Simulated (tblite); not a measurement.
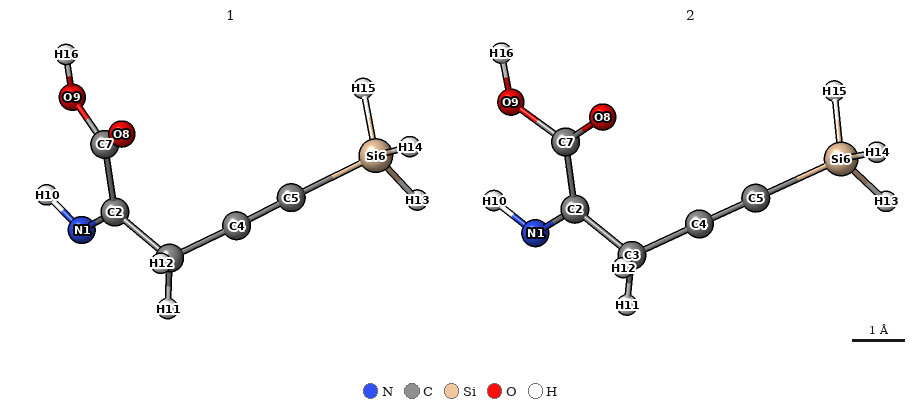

Two geometries of C₅H₇NO₂Si, drawn at one scale. One is the start of a relaxation, the other its converged end. A ball-and-stick model, seen face on.

Theory: GFN2-xTB geometry optimisation, gas phase (tblite). 

### Which one is relaxed?

Structure 1 is the relaxed one. O8 moves most after the best rigid fit: 0.61 Å. By element the largest moves are O 0.61 Å, H 0.48 Å, N 0.18 Å, Si 0.14 Å, C 0.12 Å. Near-neighbour distances that change, for instance: O9–H16 1.043 → 0.970 Å, C2–C7 1.442 → 1.514 Å, C7–O8 1.266 → 1.203 Å, C7–O9 1.396 → 1.338 Å. Bond angles that change, for instance: C7–O9–H16 120.0° → 110.6°, C3–C2–C7 119.8° → 114.4°, H13–Si6–H14 106.0° → 110.8°. Over 86 geometry steps the energy falls by 14.7 kcal/mol.

Cost: the GFN2-xTB geometry optimisation behind this (16 atoms in its input) took 0.64 s of wall time on one thread of Arm Neoverse V1, with a peak memory of 0.18 GiB. The host was shared, so the time is rough.
